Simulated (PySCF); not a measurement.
System: C₃H₁₁ClOSi₂.

The calculation's input:

```
{"job": {"kind": "nmr", "xc": "PBE0", "basis": "pcSseg-1"}, "charge": 0, "multiplicity": 1}
C      2.611617     0.309065     0.172568
Si     1.638894    -0.203911    -1.371796
O      0.075031    -0.464751    -0.964088
Si    -1.372680    -0.088618    -0.359117
C     -2.057600    -1.604336     0.547810
C     -1.172665     1.342700     0.900503
Cl    -0.435702     2.753803     0.098501
H      3.672987     0.395174    -0.040287
H      2.494823    -0.414309     0.976113
H      2.274179     1.272883     0.545464
H      2.049576    -1.512736    -1.881849
H      1.652941     0.843322    -2.392448
H     -2.202621     0.372271    -1.471892
H     -2.146110    -2.444619    -0.132549
H     -1.412021    -1.912445     1.365618
H     -3.042630    -1.407453     0.958134
H     -2.121015     1.683778     1.308132
H     -0.515762     1.086499     1.729525
```

Launched as:

```sh
OMP_NUM_THREADS=1 python probes_run.py task.json out
```

Geometry: GFN2-xTB.

Level of theory: PBE0/pcSseg-1, SCF density, gas phase, non-relativistic in PySCF.

**Predict the electron density and electron localisation function between the atoms.**

C–Cl (1.78 Å): the density is about 1.3 e/Å³ at the midpoint; the ELF peaks at about 0.90 between the atoms: a shared electron pair.
C–Si (1.89 Å): ρ at the midpoint is about 0.94 e/Å³; the ELF peaks at about 0.95 between the atoms: a covalent bond.
C–H (1.08 Å): ρ is about 1.9 e/Å³ halfway; the ELF climbs to about 1 towards the hydrogen, as it does in any bond to H: an ordinary covalent bond to hydrogen.

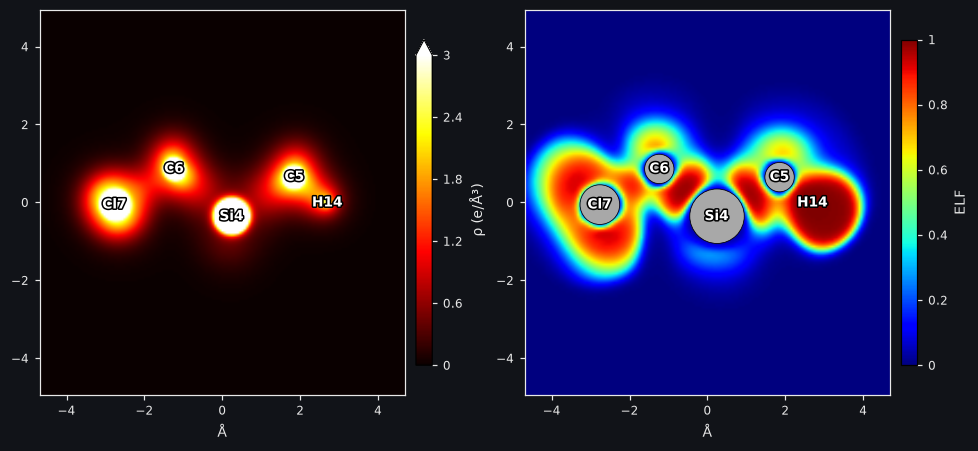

Computed electron density and electron localisation function on the plane of atoms Si4, C5 and H14, in this order. Grey discs cover the atomic cores in the ELF map. 

The PBE0/pcSseg-1 NMR shielding run behind this (18 atoms in its input) needed 1.8 min of wall time on one thread of Intel Xeon at 2.5 GHz, with a peak memory of 1 GiB. The host was shared with other jobs, which can slow a run.
